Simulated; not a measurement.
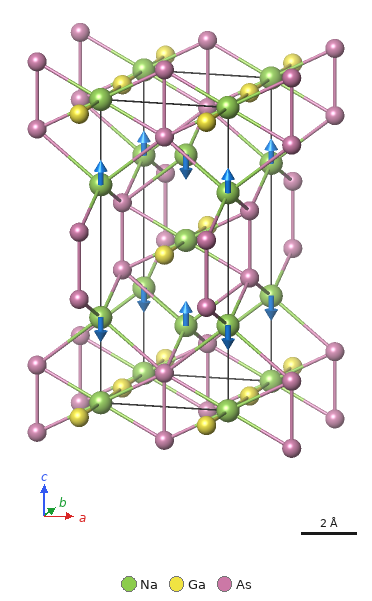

A relaxation of crystalline Na₃GaAs₂ (built on the Ca3SiBr2-71 type type). The starting structure is drawn; blue arrows show the displacements (the part carried along by the change of the cell is left out), 50 times their true length.

The picture is a ball-and-stick view of the conventional cell (2 times the calculation's cell), seen slightly off an axis. Lengths and directions refer to the drawn axes.

These are results of DFT, r2SCAN+rVV10, plane waves, PAW, not measurements. Settings: plane-wave cutoff 500 eV; k-point mesh 6 × 6 × 6; occupations fermi dirac; smearing width 0.03 eV; no spin polarisation; cell and atoms relaxed; force threshold 0.01 eV/Å; at most 120 steps.

**Which element moves most?**

Sodium: up to 0.019 Å, against 0.002 Å for arsenic.

**What did the optimiser do to the structure, and how much energy did it gain?**

The energy falls by 0.3 meV per atom in 2 accepted moves (3 points after the start). Largest force component: 0.028 eV/Å at the start, 0.0034 eV/Å at the end. Pressure: −0.11 GPa at the start and −0.01 GPa at the end. At 1 point the geometry stayed and the basis and grid were re-selected for the new cell (energy shift of less than 0.05 meV per atom at most each time). The largest moves relative to the cell, 0.019 Å, are those of Na atoms. Largest moves by element: Na 0.019 Å, As 0.002 Å. Ga stays in place. Cell: a 4.889 → 4.863 Å (−0.5 %), b 5.452 → 5.432 Å (−0.4 %), c 11.394 → 11.453 Å (+0.5 %). Volume −0.4 %. Among the contacts that change: As–Na 3.122 → 3.108 Å, Ga–Na 2.726 → 2.716 Å, As–Na 2.751 → 2.741 Å, As–As 2.523 → 2.533 Å. The space group stays Immm (No. 71). The run took 86 s on 2 threads of Arm Neoverse V2, on a shared host, peak memory 1.6 GiB.
